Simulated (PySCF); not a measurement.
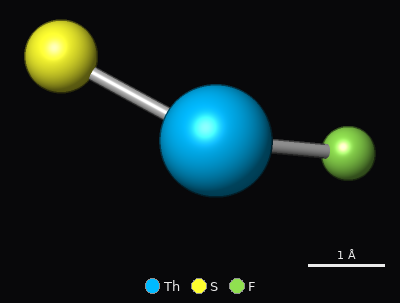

ThSF (charge +1), before the relaxation. Style: ball-and-stick. Shown from a free direction.

Method: PySCF 2.14.0, RKS PBE0, Th Stuttgart RSC 1997 with ECP60, S def2-SVP, F def2-SVP; non-relativistic Hamiltonian with scalar-relativistic core potentials; density fitting.

Input file:
```
mol = gto.M(atom='''
Th    -0.11640     0.00000    -0.16746
S      2.05490     0.00000     0.80424
F     -2.03650     0.00000     0.69184''',
    basis={'Th': 'Stuttgart RSC 1997', 'S': 'def2-SVP', 'F': 'def2-SVP'},
    ecp={'Th': 'Stuttgart RSC 1997'},
    charge=1, spin=0)
mf = dft.RKS(mol, xc='PBE0')
mf.grids.atom_grid = (50, 194)  # f atoms: at least (60, 302), unpruned
mf = mf.density_fit()  # Th AutoAux, S def2-universal-JKFIT, F def2-universal-JKFIT
mf.conv_tol = 1e-08; mf.max_cycle = 55
mf.kernel(dm0)
# quasi-Newton relaxation in Cartesian coordinates to a largest gradient under 0.00045 Eh/bohr, steps kept in the point group
```

Run as
```bash
OMP_NUM_THREADS=2 python run.py
```

Question: Predict the outcome.

Answer: The atom that moves furthest after the best rigid fit is F3 (0.32 Å). Largest moves by element: F 0.32 Å, S 0.29 Å, Th 0.24 Å. Near-neighbour distances that change, for instance: Th1–F3 2.104 → 2.023 Å, Th1–S2 2.379 → 2.330 Å. Among the angles between lasting bonds that change: S2–Th1–F3 131.8° → 108.4°. After 6 geometry steps the energy has fallen by 21.6 kJ/mol. Largest force component: 1.5 eV/Å at the start, 0.0091 eV/Å at the end.

History of the run:

```
step  E − E(0), kJ/mol  largest force component, eV/Å
   0              0.00                         1.4984
   1            -10.45                         0.5201
   2            -16.59                         0.4865
   3            -21.21                         0.3426
   4            -21.50                         0.0743
   5            -21.58                         0.0426
   6            -21.58                         0.0091
```

The structure at the end:

```xyz
3

Th   -0.1369    0.0000   -0.4032
S     1.7865    0.0000    0.9118
F    -1.7476    0.0000    0.8200
```

The end point in the same view:

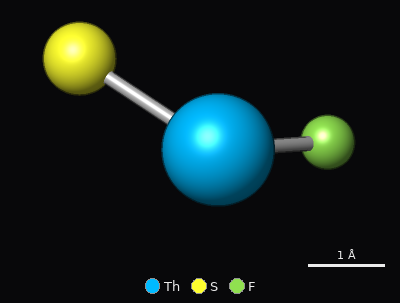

Time and hardware: the PySCF run behind this (3 atoms in its input) took 25 s (wall time) on 2 threads of Intel Xeon 6975P-C (Granite Rapids). The host was shared with other jobs.
